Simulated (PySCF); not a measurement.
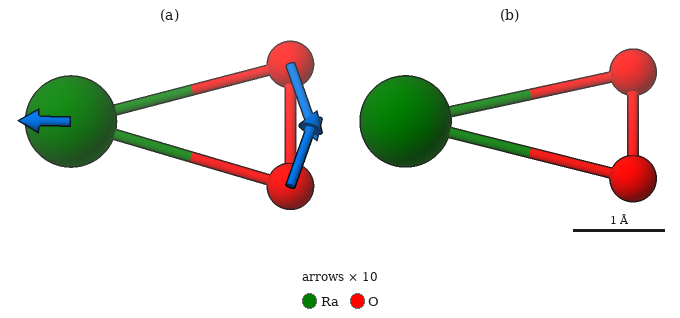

The structure of RaO2 before (left) and after (right) a relaxation, at one scale. The blue arrows give the displacements, 10 times their true length.

Style: ball-and-stick. Shown at a tilt.

Theory: RKS r2SCAN, Ra CRENBL with ECP78, O def2-SVP; non-relativistic Hamiltonian with scalar-relativistic core potentials; density fitting in PySCF.

Input
```
mol = gto.M(atom='''
Ra     0.00000     0.00000    -0.30216
O      0.74000    -0.00000     2.13494
O     -0.74000     0.00000     2.13494''',
    basis={'Ra': 'CRENBL', 'O': 'def2-SVP'},
    ecp={'Ra': 'CRENBL'},
    charge=0, spin=0)
mf = dft.RKS(mol, xc='R2SCAN')
mf.grids.atom_grid = (50, 194)  # f atoms: at least (60, 302), unpruned
mf = mf.density_fit()  # Ra AutoAux, O def2-universal-JKFIT
mf.conv_tol = 1e-08; mf.max_cycle = 55
mf.kernel(dm0)
# quasi-Newton relaxation in Cartesian coordinates to a largest gradient under 0.00045 Eh/bohr, steps kept in the point group
```

Launched with:
```bash
OMP_NUM_THREADS=2 python run.py
```

> What changed between the two?

The run was cut off at its time limit before the relaxation converged, so the last structure is only a point on the way. The largest moves after the best rigid fit, 0.098 Å, are those of O2 and O3. By element the largest moves are O 0.098 Å, Ra 0.060 Å. Some distances before and after: O2–O3 1.480 → 1.293 Å, Ra1–O2 2.547 → 2.608 Å. Bond angles that change, for instance: O2–Ra1–O3 33.8° → 28.7°, Ra1–O3–O2 73.1° → 75.6°. Over 49 geometry steps the energy falls by 5.482 eV. Largest force component: 8.1 eV/Å at the start, 4.9 eV/Å at the end.

Run time: the PySCF run behind this (3 atoms in its input) was stopped at its time limit after 15 min of wall time on 2 threads of Arm Neoverse V1. The host was shared with other jobs, which can slow a run.
